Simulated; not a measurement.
## Run report: Si2PH9, molecular dynamics (part 1 of 4)

The run: molecular dynamics of Si2PH9. Method and program: RKS PBE0/6-31G*.

It belongs to a series of runs on one base structure; here: dynamics from the highest image of the converged band. Figures and captions count atoms from 1; the log counts them from 0 in places.

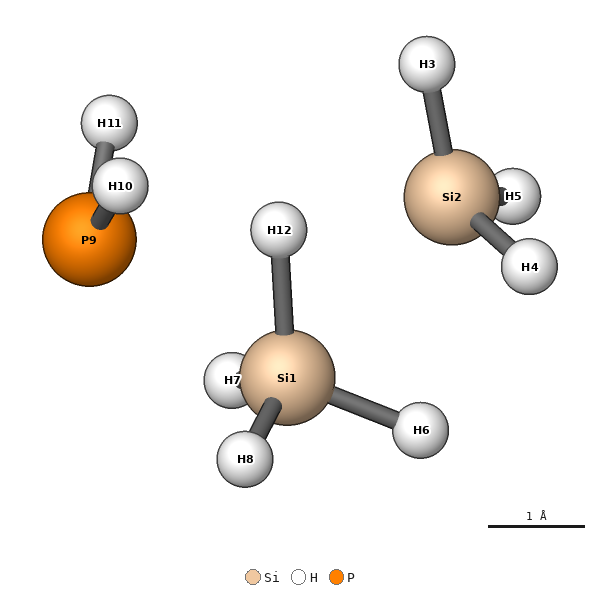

Figure 1. The input geometry (ball-and-stick view, seen at a tilt; atoms are numbered from 1 in the order of the input).

The input:
```yaml
crystal:
  periodic: [false, false, false]
  atoms:
    - { symbol: Si, position_ang: [-0.276961, 0.090364, 0.103206] }
    - { symbol: Si, position_ang: [0.097731, -0.150198, 2.67633] }
    - { symbol: H, position_ang: [-0.920091, -0.403607, 3.737981] }
    - { symbol: H, position_ang: [1.08345, -1.259511, 2.629197] }
    - { symbol: H, position_ang: [0.745455, 1.169482, 2.887923] }
    - { symbol: H, position_ang: [1.217127, 0.247328, 0.38482] }
    - { symbol: H, position_ang: [-0.623793, 1.44897, -0.391011] }
    - { symbol: H, position_ang: [-0.283311, -1.14295, -0.728772] }
    - { symbol: P, position_ang: [-2.853001, -0.26619, 0.227572] }
    - { symbol: H, position_ang: [-3.001484, -1.447791, 1.009848] }
    - { symbol: H, position_ang: [-3.278547, 0.597513, 1.27771] }
    - { symbol: H, position_ang: [-1.237174, -0.195509, 1.394195] }
basis:
  gaussian: { orbitals: "6-31G*" }
hamiltonian:
  xc: pbe0
md:
  timestep: 0.5
  n_steps: 200
  ensemble: nve
  temperature: 300.0
  initial_velocities: maxwell_boltzmann
  seed: 9048
```

Command:
```bash
dft run input.yaml --threads 1 --pin off --max-ram 2048MiB --backend cpu --events-out ev --progress --plain --runs-dir out
```

Log:
```
Engine: dft, aarch64-unknown-linux-gnu
Functional definition: PBE0
  parameter a = 0.25
  parameter kappa = 0.804
  parameter beta = 0.06672455060314922
  exchange = (1 - a)*pbe_x(kappa = kappa, mu = beta*pi^2/3) + a*exact_x
  correlation = pbe_c(beta = beta)
827 factors; integrals over basis functions are off by at most 7.8e-4 eV
mean field evaluation 1: about -25174.2011 eV, gradient 1.3e1 eV
mean field evaluation 2: about -25173.9595 eV, gradient 1.5e1 eV
mean field evaluation 4: about -25174.8206 eV, gradient 6.3e-1 eV
mean field evaluation 8: about -25174.8418 eV, gradient 3.0e-2 eV
mean field -25174.84175401 eV, -925.1583703391 hartree, gradient 6.4e-5 eV, S^2 0.000000; 0 other end points of the search recorded, 0 dependent functions left out
the calculation of the forces begins
reference -25174.84178547 eV, -925.1583714955 hartree; 26, 26 occupied and 49, 49 virtual orbitals, 827 factors
md step     0: t =     0.00 fs  T =   300.0 K  F+E_penalty+E_count = -25174.84175401 eV  E_kin = 0.387780 eV  conserved = -25174.45397401 eV  (24 SCF iters)
these checks for a lower state are left out or cut short: starts, cluster_reference, orbital_swaps, neighbouring_geometries, increment
827 factors; integrals over basis functions are off by at most 7.9e-4 eV
mean field evaluation 16: about -25174.8139 eV, gradient 7.2e-1 eV
mean field -25174.83577822 eV, -925.1581507329 hartree, gradient 2.4e-5 eV, S^2 0.000000; 0 other end points of the search recorded, 0 dependent functions left out
the calculation of the forces begins
reference -25174.83580964 eV, -925.1581518876 hartree; 26, 26 occupied and 49, 49 virtual orbitals, 827 factors
md step     1: t =     0.50 fs  T =   295.4 K  F+E_penalty+E_count = -25174.83577822 eV  E_kin = 0.381848 eV  conserved = -25174.45393012 eV  (27 SCF iters)
[... from here on the SCF iterations and repeated set-up lines of each step are left out, up to the last step ...]
md step     2: t =     1.00 fs  T =   282.4 K  F+E_penalty+E_count = -25174.81876492 eV  E_kin = 0.364987 eV  conserved = -25174.45377819 eV  (27 SCF iters)
md step     3: t =     1.50 fs  T =   262.8 K  F+E_penalty+E_count = -25174.79317662 eV  E_kin = 0.339636 eV  conserved = -25174.45354059 eV  (27 SCF iters)
md step     4: t =     2.00 fs  T =   239.5 K  F+E_penalty+E_count = -25174.76281921 eV  E_kin = 0.309562 eV  conserved = -25174.45325725 eV  (24 SCF iters)
md step     5: t =     2.50 fs  T =   216.0 K  F+E_penalty+E_count = -25174.73220476 eV  E_kin = 0.279225 eV  conserved = -25174.45298010 eV  (24 SCF iters)
md step     6: t =     3.00 fs  T =   195.7 K  F+E_penalty+E_count = -25174.70573190 eV  E_kin = 0.252969 eV  conserved = -25174.45276270 eV  (22 SCF iters)
md step     7: t =     3.50 fs  T =   181.2 K  F+E_penalty+E_count = -25174.68684988 eV  E_kin = 0.234204 eV  conserved = -25174.45264592 eV  (23 SCF iters)
md step     8: t =     4.00 fs  T =   173.9 K  F+E_penalty+E_count = -25174.67742319 eV  E_kin = 0.224776 eV  conserved = -25174.45264676 eV  (23 SCF iters)
md step     9: t =     4.50 fs  T =   173.9 K  F+E_penalty+E_count = -25174.67747196 eV  E_kin = 0.224719 eV  conserved = -25174.45275285 eV  (23 SCF iters)
md step    10: t =     5.00 fs  T =   179.8 K  F+E_penalty+E_count = -25174.68535211 eV  E_kin = 0.232422 eV  conserved = -25174.45293004 eV  (24 SCF iters)
md step    11: t =     5.50 fs  T =   189.7 K  F+E_penalty+E_count = -25174.69828045 eV  E_kin = 0.245146 eV  conserved = -25174.45313482 eV  (24 SCF iters)
md step    12: t =     6.00 fs  T =   200.9 K  F+E_penalty+E_count = -25174.71301863 eV  E_kin = 0.259693 eV  conserved = -25174.45332608 eV  (27 SCF iters)
md step    13: t =     6.50 fs  T =   211.2 K  F+E_penalty+E_count = -25174.72652577 eV  E_kin = 0.273051 eV  conserved = -25174.45347436 eV  (28 SCF iters)
md step    14: t =     7.00 fs  T =   218.8 K  F+E_penalty+E_count = -25174.73644676 eV  E_kin = 0.282885 eV  conserved = -25174.45356210 eV  (28 SCF iters)
md step    15: t =     7.50 fs  T =   222.7 K  F+E_penalty+E_count = -25174.74140114 eV  E_kin = 0.287816 eV  conserved = -25174.45358525 eV  (28 SCF iters)
md step    16: t =     8.00 fs  T =   222.4 K  F+E_penalty+E_count = -25174.74107497 eV  E_kin = 0.287526 eV  conserved = -25174.45354887 eV  (27 SCF iters)
md step    17: t =     8.50 fs  T =   218.7 K  F+E_penalty+E_count = -25174.73615539 eV  E_kin = 0.282690 eV  conserved = -25174.45346564 eV  (28 SCF iters)
md step    18: t =     9.00 fs  T =   212.6 K  F+E_penalty+E_count = -25174.72813527 eV  E_kin = 0.274781 eV  conserved = -25174.45335398 eV  (26 SCF iters)
md step    19: t =     9.50 fs  T =   205.6 K  F+E_penalty+E_count = -25174.71901900 eV  E_kin = 0.265783 eV  conserved = -25174.45323556 eV  (28 SCF iters)
md step    20: t =    10.00 fs  T =   199.5 K  F+E_penalty+E_count = -25174.71097604 eV  E_kin = 0.257845 eV  conserved = -25174.45313120 eV  (28 SCF iters)
md step    21: t =    10.50 fs  T =   195.7 K  F+E_penalty+E_count = -25174.70601150 eV  E_kin = 0.252958 eV  conserved = -25174.45305341 eV  (27 SCF iters)
md step    22: t =    11.00 fs  T =   195.5 K  F+E_penalty+E_count = -25174.70574339 eV  E_kin = 0.252738 eV  conserved = -25174.45300525 eV  (28 SCF iters)
md step    23: t =    11.50 fs  T =   199.9 K  F+E_penalty+E_count = -25174.71133169 eV  E_kin = 0.258352 eV  conserved = -25174.45297986 eV  (28 SCF iters)
md step    24: t =    12.00 fs  T =   209.3 K  F+E_penalty+E_count = -25174.72354883 eV  E_kin = 0.270581 eV  conserved = -25174.45296802 eV  (28 SCF iters)
md step    25: t =    12.50 fs  T =   224.3 K  F+E_penalty+E_count = -25174.74289092 eV  E_kin = 0.289924 eV  conserved = -25174.45296664 eV  (28 SCF iters)
md step    26: t =    13.00 fs  T =   244.9 K  F+E_penalty+E_count = -25174.76960061 eV  E_kin = 0.316615 eV  conserved = -25174.45298564 eV  (23 SCF iters)
md step    27: t =    13.50 fs  T =   271.1 K  F+E_penalty+E_count = -25174.80351724 eV  E_kin = 0.350472 eV  conserved = -25174.45304527 eV  (23 SCF iters)
md step    28: t =    14.00 fs  T =   302.2 K  F+E_penalty+E_count = -25174.84380199 eV  E_kin = 0.390641 eV  conserved = -25174.45316063 eV  (23 SCF iters)
md step    29: t =    14.50 fs  T =   336.8 K  F+E_penalty+E_count = -25174.88873578 eV  E_kin = 0.435407 eV  conserved = -25174.45332841 eV  (22 SCF iters)
md step    30: t =    15.00 fs  T =   373.1 K  F+E_penalty+E_count = -25174.93580341 eV  E_kin = 0.482286 eV  conserved = -25174.45351766 eV  (28 SCF iters)
md step    31: t =    15.50 fs  T =   408.9 K  F+E_penalty+E_count = -25174.98216753 eV  E_kin = 0.528486 eV  conserved = -25174.45368112 eV  (28 SCF iters)
md step    32: t =    16.00 fs  T =   442.2 K  F+E_penalty+E_count = -25175.02538466 eV  E_kin = 0.571611 eV  conserved = -25174.45377377 eV  (28 SCF iters)
md step    33: t =    16.50 fs  T =   472.1 K  F+E_penalty+E_count = -25175.06405858 eV  E_kin = 0.610280 eV  conserved = -25174.45377810 eV  (28 SCF iters)
md step    34: t =    17.00 fs  T =   498.5 K  F+E_penalty+E_count = -25175.09810485 eV  E_kin = 0.644395 eV  conserved = -25174.45371021 eV  (28 SCF iters)
md step    35: t =    17.50 fs  T =   522.1 K  F+E_penalty+E_count = -25175.12851401 eV  E_kin = 0.674903 eV  conserved = -25174.45361126 eV  (28 SCF iters)
md step    36: t =    18.00 fs  T =   544.0 K  F+E_penalty+E_count = -25175.15674768 eV  E_kin = 0.703222 eV  conserved = -25174.45352577 eV  (27 SCF iters)
md step    37: t =    18.50 fs  T =   565.2 K  F+E_penalty+E_count = -25175.18407775 eV  E_kin = 0.730596 eV  conserved = -25174.45348200 eV  (28 SCF iters)
md step    38: t =    19.00 fs  T =   586.2 K  F+E_penalty+E_count = -25175.21116326 eV  E_kin = 0.757681 eV  conserved = -25174.45348267 eV  (24 SCF iters)
md step    39: t =    19.50 fs  T =   606.9 K  F+E_penalty+E_count = -25175.23800316 eV  E_kin = 0.784494 eV  conserved = -25174.45350918 eV  (27 SCF iters)
md step    40: t =    20.00 fs  T =   627.2 K  F+E_penalty+E_count = -25175.26420598 eV  E_kin = 0.810672 eV  conserved = -25174.45353401 eV  (27 SCF iters)
md step    41: t =    20.50 fs  T =   646.7 K  F+E_penalty+E_count = -25175.28939732 eV  E_kin = 0.835862 eV  conserved = -25174.45353490 eV  (28 SCF iters)
md step    42: t =    21.00 fs  T =   665.4 K  F+E_penalty+E_count = -25175.31357177 eV  E_kin = 0.860073 eV  conserved = -25174.45349927 eV  (28 SCF iters)
md step    43: t =    21.50 fs  T =   683.8 K  F+E_penalty+E_count = -25175.33728268 eV  E_kin = 0.883853 eV  conserved = -25174.45342918 eV  (27 SCF iters)
md step    44: t =    22.00 fs  T =   702.7 K  F+E_penalty+E_count = -25175.36162320 eV  E_kin = 0.908286 eV  conserved = -25174.45333739 eV  (28 SCF iters)
md step    45: t =    22.50 fs  T =   723.2 K  F+E_penalty+E_count = -25175.38802594 eV  E_kin = 0.934779 eV  conserved = -25174.45324655 eV  (28 SCF iters)
md step    46: t =    23.00 fs  T =   746.3 K  F+E_penalty+E_count = -25175.41791399 eV  E_kin = 0.964729 eV  conserved = -25174.45318519 eV  (27 SCF iters)
md step    47: t =    23.50 fs  T =   772.9 K  F+E_penalty+E_count = -25175.45226123 eV  E_kin = 0.999078 eV  conserved = -25174.45318358 eV  (27 SCF iters)
md step    48: t =    24.00 fs  T =   802.9 K  F+E_penalty+E_count = -25175.49113912 eV  E_kin = 1.037874 eV  conserved = -25174.45326508 eV  (28 SCF iters)
md step    49: t =    24.50 fs  T =   835.5 K  F+E_penalty+E_count = -25175.53337345 eV  E_kin = 1.079937 eV  conserved = -25174.45343645 eV  (28 SCF iters)
md step    50: t =    25.00 fs  T =   868.6 K  F+E_penalty+E_count = -25175.57646128 eV  E_kin = 1.122782 eV  conserved = -25174.45367966 eV  (27 SCF iters)
md step    51: t =    25.50 fs  T =   899.7 K  F+E_penalty+E_count = -25175.61688201 eV  E_kin = 1.162937 eV  conserved = -25174.45394539 eV  (27 SCF iters)
md step    52: t =    26.00 fs  T =   925.8 K  F+E_penalty+E_count = -25175.65086516 eV  E_kin = 1.196705 eV  conserved = -25174.45415994 eV  (27 SCF iters)
md step    53: t =    26.50 fs  T =   944.8 K  F+E_penalty+E_count = -25175.67551168 eV  E_kin = 1.221269 eV  conserved = -25174.45424293 eV  (27 SCF iters)
md step    54: t =    27.00 fs  T =   956.1 K  F+E_penalty+E_count = -25175.68997841 eV  E_kin = 1.235839 eV  conserved = -25174.45413932 eV  (27 SCF iters)
md step    55: t =    27.50 fs  T =   961.2 K  F+E_penalty+E_count = -25175.69625600 eV  E_kin = 1.242404 eV  conserved = -25174.45385240 eV  (27 SCF iters)
md step    56: t =    28.00 fs  T =   963.6 K  F+E_penalty+E_count = -25175.69905477 eV  E_kin = 1.245593 eV  conserved = -25174.45346179 eV  (24 SCF iters)
md step    57: t =    28.50 fs  T =   968.2 K  F+E_penalty+E_count = -25175.70457388 eV  E_kin = 1.251473 eV  conserved = -25174.45310087 eV  (27 SCF iters)
md step    58: t =    29.00 fs  T =   979.1 K  F+E_penalty+E_count = -25175.71849119 eV  E_kin = 1.265592 eV  conserved = -25174.45289951 eV  (27 SCF iters)
md step    59: t =    29.50 fs  T =   998.9 K  F+E_penalty+E_count = -25175.74403765 eV  E_kin = 1.291120 eV  conserved = -25174.45291749 eV  (26 SCF iters)
md step    60: t =    30.00 fs  T =  1027.4 K  F+E_penalty+E_count = -25175.78111099 eV  E_kin = 1.327995 eV  conserved = -25174.45311570 eV  (28 SCF iters)
md step    61: t =    30.50 fs  T =  1062.5 K  F+E_penalty+E_count = -25175.82683347 eV  E_kin = 1.373447 eV  conserved = -25174.45338615 eV  (27 SCF iters)
md step    62: t =    31.00 fs  T =  1101.3 K  F+E_penalty+E_count = -25175.87713157 eV  E_kin = 1.423515 eV  conserved = -25174.45361639 eV  (27 SCF iters)
md step    63: t =    31.50 fs  T =  1140.9 K  F+E_penalty+E_count = -25175.92841979 eV  E_kin = 1.474678 eV  conserved = -25174.45374133 eV  (27 SCF iters)
md step    64: t =    32.00 fs  T =  1179.7 K  F+E_penalty+E_count = -25175.97861369 eV  E_kin = 1.524856 eV  conserved = -25174.45375769 eV  (27 SCF iters)
md step    65: t =    32.50 fs  T =  1217.3 K  F+E_penalty+E_count = -25176.02724116 eV  E_kin = 1.573537 eV  conserved = -25174.45370369 eV  (27 SCF iters)
md step    66: t =    33.00 fs  T =  1254.3 K  F+E_penalty+E_count = -25176.07492925 eV  E_kin = 1.621304 eV  conserved = -25174.45362521 eV  (27 SCF iters)
md step    67: t =    33.50 fs  T =  1291.3 K  F+E_penalty+E_count = -25176.12274363 eV  E_kin = 1.669191 eV  conserved = -25174.45355277 eV  (28 SCF iters)
md step    68: t =    34.00 fs  T =  1329.3 K  F+E_penalty+E_count = -25176.17173603 eV  E_kin = 1.718242 eV  conserved = -25174.45349360 eV  (27 SCF iters)
md step    69: t =    34.50 fs  T =  1368.8 K  F+E_penalty+E_count = -25176.22281317 eV  E_kin = 1.769373 eV  conserved = -25174.45344045 eV  (28 SCF iters)
md step    70: t =    35.00 fs  T =  1410.7 K  F+E_penalty+E_count = -25176.27682560 eV  E_kin = 1.823442 eV  conserved = -25174.45338354 eV  (27 SCF iters)
md step    71: t =    35.50 fs  T =  1455.5 K  F+E_penalty+E_count = -25176.33469990 eV  E_kin = 1.881381 eV  conserved = -25174.45331849 eV  (27 SCF iters)
md step    72: t =    36.00 fs  T =  1504.1 K  F+E_penalty+E_count = -25176.39747307 eV  E_kin = 1.944218 eV  conserved = -25174.45325485 eV  (27 SCF iters)
md step    73: t =    36.50 fs  T =  1557.3 K  F+E_penalty+E_count = -25176.46614287 eV  E_kin = 2.012931 eV  conserved = -25174.45321200 eV  (27 SCF iters)
md step    74: t =    37.00 fs  T =  1615.5 K  F+E_penalty+E_count = -25176.54135446 eV  E_kin = 2.088139 eV  conserved = -25174.45321590 eV  (24 SCF iters)
md step    75: t =    37.50 fs  T =  1678.6 K  F+E_penalty+E_count = -25176.62299193 eV  E_kin = 2.169700 eV  conserved = -25174.45329237 eV  (26 SCF iters)
md step    76: t =    38.00 fs  T =  1745.6 K  F+E_penalty+E_count = -25176.70979619 eV  E_kin = 2.256341 eV  conserved = -25174.45345475 eV  (26 SCF iters)
md step    77: t =    38.50 fs  T =  1814.5 K  F+E_penalty+E_count = -25176.79916512 eV  E_kin = 2.345469 eV  conserved = -25174.45369649 eV  (26 SCF iters)
md step    78: t =    39.00 fs  T =  1882.5 K  F+E_penalty+E_count = -25176.88726234 eV  E_kin = 2.433273 eV  conserved = -25174.45398937 eV  (26 SCF iters)
md step    79: t =    39.50 fs  T =  1945.8 K  F+E_penalty+E_count = -25176.96948684 eV  E_kin = 2.515204 eV  conserved = -25174.45428261 eV  (26 SCF iters)
md step    80: t =    40.00 fs  T =  2001.2 K  F+E_penalty+E_count = -25177.04127185 eV  E_kin = 2.586759 eV  conserved = -25174.45451277 eV  (27 SCF iters)
md step    81: t =    40.50 fs  T =  2045.8 K  F+E_penalty+E_count = -25177.09906122 eV  E_kin = 2.644441 eV  conserved = -25174.45462015 eV  (27 SCF iters)
md step    82: t =    41.00 fs  T =  2078.5 K  F+E_penalty+E_count = -25177.14121566 eV  E_kin = 2.686647 eV  conserved = -25174.45456872 eV  (27 SCF iters)
md step    83: t =    41.50 fs  T =  2099.8 K  F+E_penalty+E_count = -25177.16854445 eV  E_kin = 2.714179 eV  conserved = -25174.45436531 eV  (27 SCF iters)
md step    84: t =    42.00 fs  T =  2112.1 K  F+E_penalty+E_count = -25177.18418729 eV  E_kin = 2.730123 eV  conserved = -25174.45406475 eV  (27 SCF iters)
md step    85: t =    42.50 fs  T =  2119.0 K  F+E_penalty+E_count = -25177.19275060 eV  E_kin = 2.738989 eV  conserved = -25174.45376192 eV  (27 SCF iters)
md step    86: t =    43.00 fs  T =  2123.9 K  F+E_penalty+E_count = -25177.19887205 eV  E_kin = 2.745316 eV  conserved = -25174.45355627 eV  (27 SCF iters)
md step    87: t =    43.50 fs  T =  2129.2 K  F+E_penalty+E_count = -25177.20572051 eV  E_kin = 2.752211 eV  conserved = -25174.45350979 eV  (26 SCF iters)
md step    88: t =    44.00 fs  T =  2135.6 K  F+E_penalty+E_count = -25177.21405219 eV  E_kin = 2.760432 eV  conserved = -25174.45362044 eV  (26 SCF iters)
md step    89: t =    44.50 fs  T =  2141.7 K  F+E_penalty+E_count = -25177.22222668 eV  E_kin = 2.768402 eV  conserved = -25174.45382434 eV  (26 SCF iters)
md step    90: t =    45.00 fs  T =  2145.4 K  F+E_penalty+E_count = -25177.22713348 eV  E_kin = 2.773102 eV  conserved = -25174.45403147 eV  (26 SCF iters)
md step    91: t =    45.50 fs  T =  2144.0 K  F+E_penalty+E_count = -25177.22553272 eV  E_kin = 2.771366 eV  conserved = -25174.45416698 eV  (26 SCF iters)
md step    92: t =    46.00 fs  T =  2136.0 K  F+E_penalty+E_count = -25177.21519258 eV  E_kin = 2.760993 eV  conserved = -25174.45419916 eV  (26 SCF iters)
md step    93: t =    46.50 fs  T =  2120.7 K  F+E_penalty+E_count = -25177.19540690 eV  E_kin = 2.741265 eV  conserved = -25174.45414145 eV  (22 SCF iters)
md step    94: t =    47.00 fs  T =  2098.7 K  F+E_penalty+E_count = -25177.16685450 eV  E_kin = 2.712823 eV  conserved = -25174.45403165 eV  (26 SCF iters)
md step    95: t =    47.50 fs  T =  2071.2 K  F+E_penalty+E_count = -25177.13107865 eV  E_kin = 2.677173 eV  conserved = -25174.45390594 eV  (26 SCF iters)
md step    96: t =    48.00 fs  T =  2039.4 K  F+E_penalty+E_count = -25177.08996358 eV  E_kin = 2.636182 eV  conserved = -25174.45378175 eV  (25 SCF iters)
md step    97: t =    48.50 fs  T =  2005.1 K  F+E_penalty+E_count = -25177.04546742 eV  E_kin = 2.591812 eV  conserved = -25174.45365500 eV  (25 SCF iters)
md step    98: t =    49.00 fs  T =  1969.8 K  F+E_penalty+E_count = -25176.99965125 eV  E_kin = 2.546136 eV  conserved = -25174.45351526 eV  (25 SCF iters)
md step    99: t =    49.50 fs  T =  1935.2 K  F+E_penalty+E_count = -25176.95482862 eV  E_kin = 2.501477 eV  conserved = -25174.45335175 eV  (25 SCF iters)
md step   100: t =    50.00 fs  T =  1903.5 K  F+E_penalty+E_count = -25176.91364876 eV  E_kin = 2.460474 eV  conserved = -25174.45317460 eV  (25 SCF iters)
md step   101: t =    50.50 fs  T =  1876.8 K  F+E_penalty+E_count = -25176.87892617 eV  E_kin = 2.425915 eV  conserved = -25174.45301162 eV  (25 SCF iters)
md step   102: t =    51.00 fs  T =  1857.0 K  F+E_penalty+E_count = -25176.85321863 eV  E_kin = 2.400320 eV  conserved = -25174.45289814 eV  (20 SCF iters)
md step   103: t =    51.50 fs  T =  1845.4 K  F+E_penalty+E_count = -25176.83827497 eV  E_kin = 2.385408 eV  conserved = -25174.45286672 eV  (20 SCF iters)
md step   104: t =    52.00 fs  T =  1842.5 K  F+E_penalty+E_count = -25176.83454163 eV  E_kin = 2.381606 eV  conserved = -25174.45293525 eV  (21 SCF iters)
```

Cost: the PBE0/6-31G* dynamics run behind this (12 atoms in its input) took 15 min on one thread of Arm Neoverse V1, with a peak memory of 0.18 GiB. The host was shared with other jobs. The program was a development build.
